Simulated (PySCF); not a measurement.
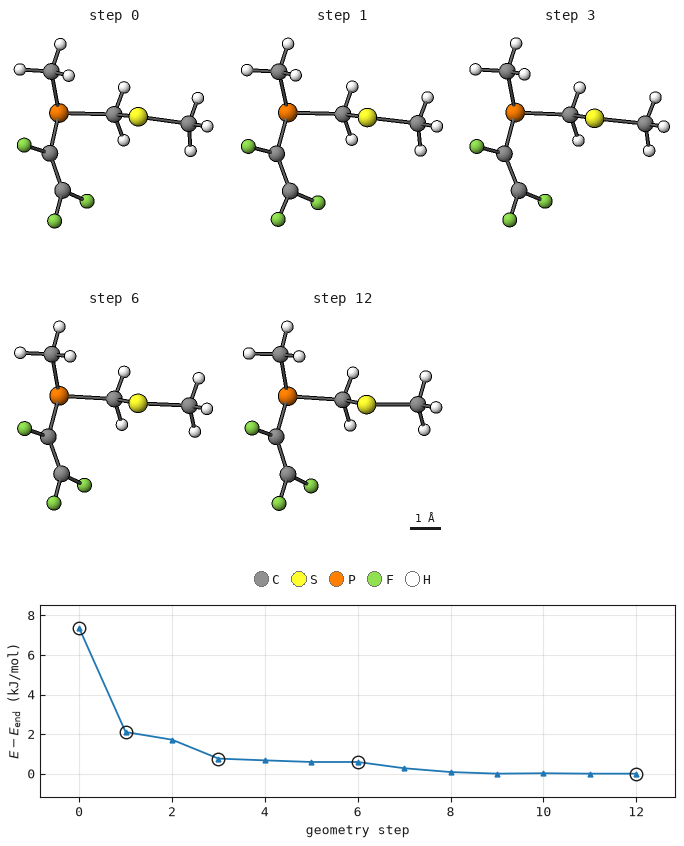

Frames of a relaxation of C5H8F3PS, marked on the history of the run. A ball-and-stick model, seen at a tilt.

The start comes from GFN2-xTB.

Theory: PBE0-D3(BJ)/def2-SVP geometry optimisation, gas phase (PySCF 2.14.0, density-fitted response routines). 

> What happens along the run?

The energy falls by 7.36 kJ/mol in 12 geometry steps. An H atom moves most after the best rigid fit: 0.24 Å. Largest moves by element: H 0.24 Å, S 0.17 Å, F 0.15 Å, C 0.10 Å, P 0.03 Å. Among the contacts that change: C–S 1.831 → 1.809 Å, C–F 1.324 → 1.306 Å, C–H 1.085 → 1.099 Å, C–S 1.811 → 1.804 Å. Among the angles between lasting bonds that change: S–C–H 108.4° → 110.7°, S–C–H 108.1° → 110.2°, P–C–H 111.0° → 113.1°. From step 0 to 1: an F atom moves most (0.21 Å), energy −5.25 kJ/mol. From step 1 to 3: an F atom moves most (0.12 Å), energy −1.34 kJ/mol. From step 3 to 6: an F atom moves most (0.20 Å), energy −0.17 kJ/mol. From step 6 to 12: an F atom moves most (0.10 Å), energy −0.59 kJ/mol.

```json
{"step": "0", "E − E(0), kJ/mol": "0.00"}
{"step": "1", "E − E(0), kJ/mol": "-5.25"}
{"step": "2", "E − E(0), kJ/mol": "-5.64"}
{"step": "3", "E − E(0), kJ/mol": "-6.60"}
{"step": "4", "E − E(0), kJ/mol": "-6.68"}
{"step": "5", "E − E(0), kJ/mol": "-6.77"}
{"step": "6", "E − E(0), kJ/mol": "-6.77"}
{"step": "7", "E − E(0), kJ/mol": "-7.08"}
{"step": "8", "E − E(0), kJ/mol": "-7.28"}
{"step": "9", "E − E(0), kJ/mol": "-7.36"}
{"step": "10", "E − E(0), kJ/mol": "-7.34"}
{"step": "11", "E − E(0), kJ/mol": "-7.36"}
{"step": "12", "E − E(0), kJ/mol": "-7.36"}
```

The PBE0-D3(BJ)/def2-SVP geometry optimisation behind this (18 atoms in its input) needed 7.2 min of wall time on one thread of Arm Neoverse N1, with a peak memory of 0.88 GiB. The host was shared with other jobs, which can slow a run.
